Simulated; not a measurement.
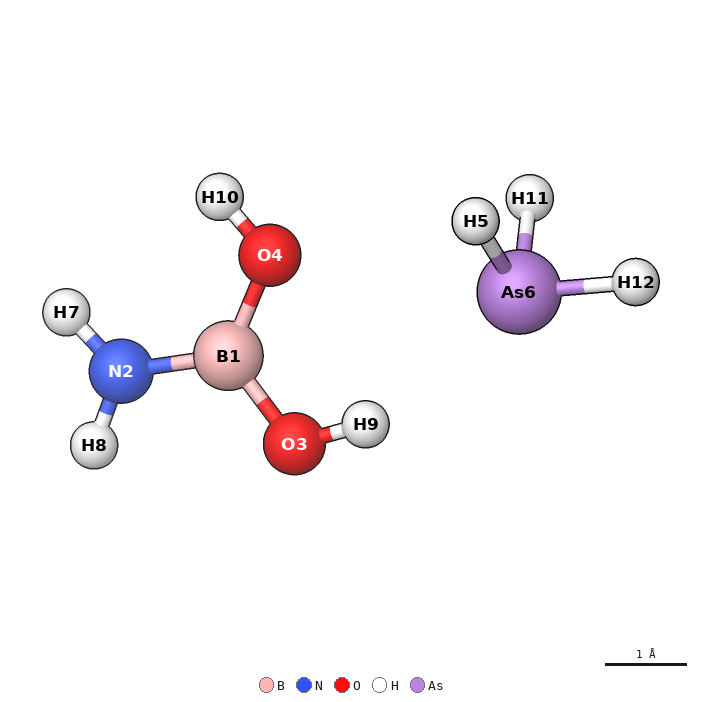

The atoms are numbered. The geometry was computed by an optimisation with PBE0-D4/def2-TZVP.

> What is the geometry at O4?

O4 has 2 neighbours (B1 at 1.38, H10 at 0.96 Å); the arrangement is bent.

> How are the neighbours of atom 6 arranged?

As6 has 3 neighbours (H5 at 1.52, H11 at 1.52, H12 at 1.52 Å); the arrangement is trigonal pyramidal.

> Describe the coordination of atom 1.

B1 has 3 neighbours (N2 at 1.41, O3 at 1.37, O4 at 1.38 Å); the arrangement is trigonal planar.

> What is the geometry at O3?

O3 has 2 neighbours (B1 at 1.37, H9 at 0.96 Å); the arrangement is bent.

The PBE0-D4/def2-TZVP run behind this (12 atoms in its input) took 2.5 min of wall time on 8 threads of Arm Neoverse V1. The host was shared with other jobs. The program was a development build.
